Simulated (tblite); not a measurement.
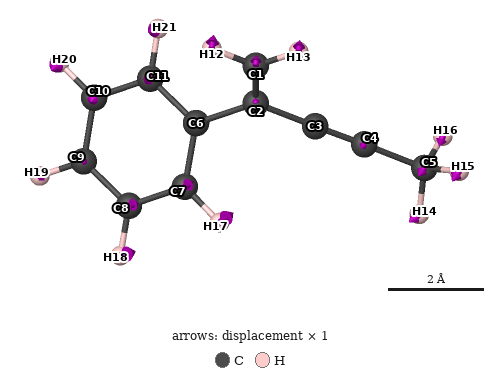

This is a relaxation of C11H10. The starting structure is drawn; purple arrows show the displacements, at their true length. The two geometries are superimposed by the best rigid fit.

Style: ball-and-stick. Shown from a free direction.

Computed with tblite, GFN2-xTB geometry optimisation, gas phase. 

> Atoms of which element are displaced furthest, and by how much?

Hydrogen: up to 0.53 Å, against 0.30 Å for carbon.

> Describe the change and its energy.

Over 118 geometry steps the energy falls by 2.47 kcal/mol. H17 moves most after the best rigid fit: 0.53 Å. By element the largest moves are H 0.53 Å, C 0.30 Å. Near-neighbour distances that change, for instance: C2–C3 1.440 → 1.420 Å, C1–H12 1.095 → 1.076 Å, C4–C5 1.462 → 1.445 Å, C10–C11 1.398 → 1.382 Å. Among the angles between lasting bonds that change: C3–C2–C6 120.4° → 116.2°, C1–C2–C6 121.1° → 123.4°, C1–C2–C3 118.4° → 120.4°. Cost: 0.71 s on 1 thread of Intel(R) Xeon(R) 6975P-C, on a shared host.
